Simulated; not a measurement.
# BP/GaN: band offsets and transmission through a thin layer, part 5 of 5

Aim: the band alignment of BP/GaN and what a thin layer of the second crystal passes. The lead is BP zinc blende(111) and the layer set into it GaN zinc blende(111), on a common net of side 3.217 Å (+0.0 % and +0.0 % against typed lattice constants near PBE's). Layer spacings come from each crystal relaxed along the normal on that net, and the joins take bond lengths estimated from both crystals. The first steps treat the bulk crystals alone. r2SCAN has lattice constants of its own, so the true strain differs.

r2SCAN DFT, plane waves, PAW files (the session's first sound run).

So far. Step 14 (T(E) with relaxed joins, stack BP 14 / GaN 12, barrier …): At the listed wavevectors the lead's channels close after -0.24 eV and open again at +1.20 eV (grid energies). At +1.40 eV, 0.2 eV over the upper of these grid energies, the mean transmission is 8.5e-4, and at -0.44 eV it is 0.0036. In the worse lead the potential repeats within 39 meV, which the program flags as too much for a lead, so a field runs through the lead, as a polar stacking gives, or the lead is short.

## Step 16: A check of the settings

This step: r2SCAN DFT, plane waves, PAW files; ballistic transmission by layer matching, the first crystal as both leads; changed: hamiltonian.xc = "revpbe", hamiltonian.pseudopotentials = {"kind": "nc", "accuracy": "standard"}, basis.ecutwfc = "350 eV".

System of this step: BP (14) / GaN (4). The cell holds 18 atoms: 7 P, 7 B, 2 N and 2 Ga. Cell: a = 3.217 Å, b = 3.217 Å, c = 23.493 Å, α = 90.0°, β = 90.0°, γ = 120.0°. Regions: 0: BP, 14 atoms (7 P and 7 B); 1: GaN, 4 atoms (2 N and 2 Ga). The structure's axis is c.

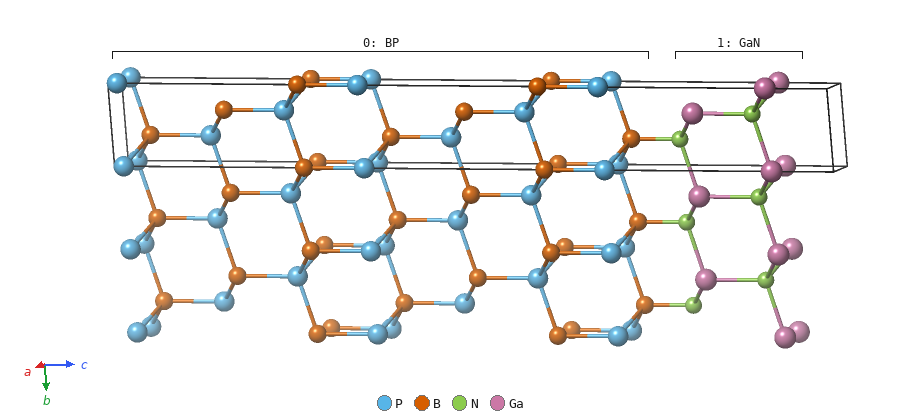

The cell of this step (phosphorus blue, boron orange, nitrogen green, gallium pink). Bonds to atoms that aren't drawn are left out. 1×3×1 cells are drawn. Some periodic images of atoms are drawn too.

This run repeats an earlier one, its twin (the barrier run, BP 14 / GaN 4), with four settings changed (hamiltonian.xc, hamiltonian.pseudopotentials.kind, hamiltonian.pseudopotentials.accuracy, basis.ecutwfc; files written aside). It is meant to test how the run responds to these settings. Where the input is shown as a difference, that is against the step before, not the twin.

input.yaml reads:

```yaml
crystal:
  lattice:
    - [3.217, 0.0, 0.0]
    - [-1.6085, 2.786003724, 0.0]
    - [0.0, 0.0, 23.4928267186]
  atoms:
    - { symbol: P, position: [0.0, 0.0, 0.0] }
    - { symbol: B, position: [0.3333333333, 0.6666666667, 0.0277911724] }
    - { symbol: P, position: [0.3333333333, 0.6666666667, 0.1114282194] }
    - { symbol: B, position: [0.6666666667, 0.3333333333, 0.1392193918] }
    - { symbol: P, position: [0.6666666667, 0.3333333333, 0.2228564388] }
    - { symbol: B, position: [0.0, 0.0, 0.2506476112] }
    - { symbol: P, position: [0.0, 0.0, 0.3342846582] }
    - { symbol: B, position: [0.3333333333, 0.6666666667, 0.3620758306] }
    - { symbol: P, position: [0.3333333333, 0.6666666667, 0.4457128775] }
    - { symbol: B, position: [0.6666666667, 0.3333333333, 0.47350405] }
    - { symbol: P, position: [0.6666666667, 0.3333333333, 0.5571410969] }
    - { symbol: B, position: [0.0, 0.0, 0.5849322694] }
    - { symbol: P, position: [0.0, 0.0, 0.6685693163] }
    - { symbol: B, position: [0.3333333333, 0.6666666667, 0.6963604887] }
    - { symbol: "N", position: [0.3333333333, 0.6666666667, 0.7639309109] }
    - { symbol: Ga, position: [0.6666666667, 0.3333333333, 0.7909293691] }
    - { symbol: "N", position: [0.6666666667, 0.3333333333, 0.873932143] }
    - { symbol: Ga, position: [0.0, 0.0, 0.9009306012] }
kpoints:
  mp_grid: { grid: [12, 12, 1] }
scf:
  occupations: { method: fixed }
  max_iter: 120
hamiltonian:
  xc: revpbe
  pseudopotentials: { kind: nc, accuracy: standard }
output:
  eigenvalues: true
  transmission:
    leads: [[6, 8]]
    kpoints: [[0.0, 0.0], [0.0, 0.4141]]
    e_range: [-1.5, 3.4]
    de: 0.06
  write_potential: true
  write_density: true
  volumetric_format: npy
basis:
  ecutwfc: "350 eV"
```

Run with:

```bash
dft run input.yaml --threads 4 --pin off --max-ram 10240MiB --backend cpu --events-out ev --progress --plain --runs-dir out
```

Numbers of over 12 decimals in the logs are rounded to 6 here.

The program printed:

```text
Warning: basis.ecutwfc = 350 eV is below the records' recommended 1142.878222 eV, and the density's cutoff is lower with it unless basis.ecutrho_ratio is high enough to keep the records' density cutoff: compare with a run at a higher cutoff
Warning: basis.ecutrho_ratio 4 (ecutrho = 1400 eV, dense FFT grid 20×20×144): the grid does not resolve the core-correction charge of N (measure 1.14 e/Å^2.5); warned from 0.08. The energy and each atom's force then go with where the atoms sit on the grid: [figures from the program's tests cut] If this deck is also warned that a cutoff or its ratio is below what is recommended, mend that before anything below. First try basis.xc_grid, which is 1 on this run (the dense grid itself), where it is not refused (2, then 3). Above 1 the core-correction charge is laid on the exchange–correlation grid, and this warning is never given, whether or not the level is enough: [rest of the remark cut]
[...]
Crystal: 18 atoms, lattice volume = 210.556 Å³
Basis set: ecut = 350 eV, 3083 PW (Γ)
Bands: 64, of which v1, the nominal top of the filled ones, is band 46 counted from 1 (45 counted from 0)
Symmetry: 6 space group operations
[...]
k-points: 19 of 144 (time reversal used)
[...]
SCF iter   1: F=—  HF=-6325.782313 eV  |F-HF|=—  |Δ(HF+E_count)|=         —  Δρ=5.10e-1  dr2=3.16e2  ethr=3.10e-3  ⟨swp⟩=5.0  Hψ=5199  notcnv=0  defer=277
[...]
SCF iter  15: F=-6231.602704 eV  HF=-6231.602704 eV  |F-HF|=2.38e-9  |Δ(HF+E_count)|=   3.82e-8  Δρ=5.14e-6  dr2=4.91e-8  ethr=1.09e-10  ⟨swp⟩=12.8  Hψ=7486  notcnv=0
SCF 1 converged in 15 iterations: F = -6231.602704 eV  dr2 = 4.91e-8
transmission: 8 of 76 steps passed
transmission: 16 of 76 steps passed
[...]
transmission: 76 of 76 steps passed
SCF converged after 15 iterations
Free energy (F): -6231.602704 eV
[...]
Internal energy: -6231.602704 eV  (E = F + TS)
E sigma→0 (E₀):  -6231.602704 eV
Fermi energy:    10.324572 eV
[...]
--- Band table (eV; the first three rows and the last of 19) ---
  k-point 0: bands = [... 42 lower, 9.8488, 9.8488, 10.3246, 10.3246, 10.7002, 11.2190, 13.5491, 13.5491, ... 14 higher]
  k-point 1: bands = [... 42 lower, 9.6137, 9.7170, 9.8142, 10.1708, 11.0879, 11.6808, 13.2715, 13.6690, ... 14 higher]
  k-point 2: bands = [... 42 lower, 8.9270, 9.2979, 9.4067, 9.7730, 11.6792, 12.3852, 12.6730, 13.0833, ... 14 higher]
  k-point 18: bands = [... 42 lower, 6.7910, 6.8396, 7.0752, 7.3638, 12.6989, 12.7028, 12.9733, 13.6482, ... 14 higher]
--- Transmission ---
  basis      : 61 plane waves across, 38 finite elements along
  points     : 2, as listed
[...]
channels       : 0.000000e0 a spin
[...]
slowest decay  : 0.1283 /Å at (0.0000, 0.0000)
  junction   : crystal 0 to crystal 0, 9.35 to 30.23 Å
    transmission   : 0.000000e0 a spin
[...]
```

Elapsed: 11 s, on 4 threads of Arm Neoverse V2, shared host; peak memory 0.47 GiB; 42 s of CPU time.

This number moved little. The mean transmission between -1.50 and +3.36 eV is 0.150 against 0.149 in the twin: no change within 1 %, at 0.52 times the CPU time.

Side by side:

```csv
quantity,this run,sound run,difference
Fermi energy (eV),10.325,9.6965,0.628
gap on the k-mesh (eV),0.37563,1.4706,-1.09
potential step in the lower lead (meV),85.9,52.6,33.3
```

One result that differs is the gap on the k-mesh, 0.376 eV against 1.47 eV.

## Step 17: Summary of results

* valence-band offset (barrier less lead): -1.68 eV
* conduction-band offset (barrier less lead): -1.10 eV
* valence-band offset, relaxed joins: -1.76 eV
* conduction-band offset, relaxed joins: -1.18 eV

On joins as laid the valence offset is -1.68 eV and the conduction offset -1.10 eV. The gaps are staggered (type II): the layer blocks holes and collects electrons. The averaged potential climbs by up to 0.13 eV across a window, a built-in field, so the offset depends on where it is read. Relaxing the joins moves the cell's gap from 0.718 to 0.530 eV. The offsets join the lowest edges, whatever their valley, so carriers of one wavevector can meet a higher barrier. On relaxed joins the offsets are -1.76 and -1.18 eV, of the same type. r2SCAN still narrows gaps, if less than LDA and GGA do, and that error enters the offsets. The transmission is the mean over the listed wavevectors alone, without spin-orbit coupling.

[Logs are printed without paths, hosts, clocks, repeated set-up lines and the standing remarks that a program may print on its own settings, such as how far it seeks lower states.]

[Hosts, paths, dates, database ids (printed as entryN), source tags and the programs' standing remarks are cut or masked in the printed files.]
